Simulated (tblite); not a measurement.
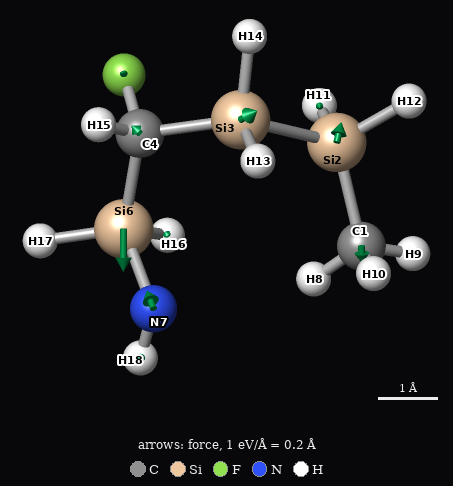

Starting geometry of C2H11FNSi3 (multiplicity 2) with the computed forces as green arrows. Style: ball-and-stick. Shown from a free direction.

Computed with GFN2-xTB geometry optimisation, gas phase in tblite. 

### What follows when this structure is relaxed?

It isn't relaxed: the largest force vector, on a Si atom, is 3.72 eV/Å. The final displacements have little in common with the starting forces (cosine between the two patterns 0.22). Over 108 geometry steps the energy falls by 18.0 kcal/mol. An H atom moves most after the best rigid fit: 0.84 Å. Largest moves by element: H 0.84 Å, N 0.58 Å, Si 0.30 Å, F 0.12 Å, C 0.10 Å. Near-neighbour distances that change, for instance: C–Si 1.832 → 2.010 Å, N–Si 1.763 → 1.652 Å, C–Si 1.841 → 1.912 Å, C–Si 1.833 → 1.897 Å. Among the angles between lasting bonds that change: N–Si–H 107.1° → 127.7°, Si–N–H 106.6° → 123.8°, C–Si–N 114.0° → 100.0°. Among other motions, groups turn about N–Si by about 75°.

The GFN2-xTB geometry optimisation behind this (18 atoms in its input) took 0.94 s of wall time on one thread of Arm Neoverse V2, with a peak memory of 0.18 GiB. The host was shared with other jobs, which can slow a run.
